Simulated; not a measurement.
# LiSe6: a trial structure relaxed

Aim: relax a trial structure of LiSe6 and see where it ends.

Computed with an electronic-structure code (DFT PBE, scalar-relativistic, plane waves, PAW, unless a step's input says otherwise).

1 further run of the same task is left out (it didn't finish).

## Step 1: The system as given

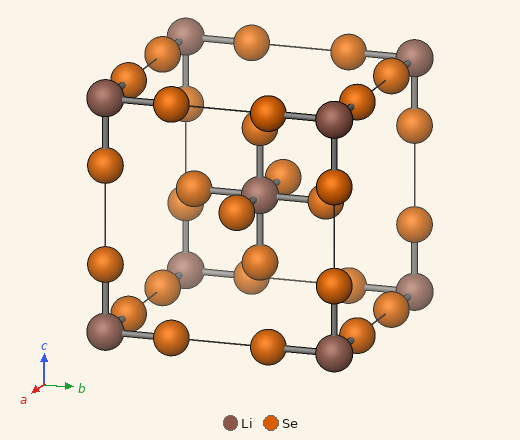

Start, viewed slightly off an axis; lithium brown, selenium orange. Atoms on the faces are drawn again on the opposite ones. The cell drawn here is the conventional one.

Structure file:

```cif
data_structure
_symmetry_space_group_name_H-M 'P 1'
_symmetry_Int_Tables_number 1
_cell_length_a 6.0950
_cell_length_b 6.0950
_cell_length_c 6.0950
_cell_angle_alpha 109.471
_cell_angle_beta 109.471
_cell_angle_gamma 109.471
_cell_volume 174.30
loop_
_atom_site_label
_atom_site_type_symbol
_atom_site_fract_x
_atom_site_fract_y
_atom_site_fract_z
_atom_site_occupancy
Li1 Li 0.00000 0.00000 0.00000 1
Se1 Se 0.00000 0.71203 0.71203 1
Se2 Se 0.00000 0.28797 0.28797 1
Se3 Se 0.71203 0.00000 0.71203 1
Se4 Se 0.28797 0.00000 0.28797 1
Se5 Se 0.71203 0.71203 0.00000 1
Se6 Se 0.28797 0.28797 0.00000 1
```

A structure generator made this guess: random cell by space group and Wyckoff sites (Im-3m, No. 229). Its size is a rough estimate.

## Step 2: A first look at the guess

Contents of input.yaml:

```yaml
crystal:
  lattice:
    - [-3.51892959, 3.51892959, 3.51892959]
    - [3.51892959, -3.51892959, 3.51892959]
    - [3.51892959, 3.51892959, -3.51892959]
  atoms:
    - { symbol: Li, position: [0.0, 0.0, 0.0] }
    - { symbol: Se, position: [0.0, 0.71203283, 0.71203283] }
    - { symbol: Se, position: [0.0, 0.28796717, 0.28796717] }
    - { symbol: Se, position: [0.71203283, 0.0, 0.71203283] }
    - { symbol: Se, position: [0.28796717, 0.0, 0.28796717] }
    - { symbol: Se, position: [0.71203283, 0.71203283, 0.0] }
    - { symbol: Se, position: [0.28796717, 0.28796717, 0.0] }
basis:
  ecutwfc: 420
kpoints:
  mp_grid: { grid: [4, 4, 4] }
hamiltonian:
  xc: pbe
scf:
  occupations: { method: gaussian, width: 0.1 }
  lower_state_search: "off"
output:
  forces: true
  stress: true
  eigenvalues: true
```

Launch:

```console
> dft run input.yaml --threads 1 --pin off --max-ram 2048MiB --backend cpu --events-out ev --progress --plain --runs-dir out
```

Standard output, shortened:

```text
[...]
SCF converged after 7 iterations
Free energy (F): -33012.407763 eV
[...]
E sigma→0 (E₀):  -33012.391652 eV
Entropy (-TS):   -0.032221 eV (-4.603 meV/atom)
Fermi energy:    6.555874 eV
[...]
--- Forces (eV/Å), atoms counted from 1 ---
  atom   1  Li    -0.00000000     0.00000000     0.00000000
  atom   2  Se    -3.00795388     0.00000000     0.00000000
  atom   3  Se     3.00795388    -0.00000000     0.00000000
  atom   4  Se    -0.00000000    -3.00795388    -0.00000000
  atom   5  Se     0.00000000     3.00795388    -0.00000000
  atom   6  Se     0.00000000     0.00000000    -3.00795388
  atom   7  Se    -0.00000000    -0.00000000     3.00795388
[...]
--- Stress (GPa, compression-positive) ---
        8.122443       0.000000      -0.000000
       -0.000000       8.122443      -0.000000
        0.000000      -0.000000       8.122443
  P = ⅓ Tr σ = 8.1224 GPa (81.224 kbar)
--- Band table (eV; the first three rows and the last of 8) ---
[...]
```

It took 4.9 s on 1 thread of Arm Neoverse V1, shared host; peak memory 0.43 GiB.

The probe gives pressure 8.1 GPa, largest force 3.01 eV/Å, gap on this mesh none (metal). A cheap, loose relaxation comes first.

[end of part 1 of 3]
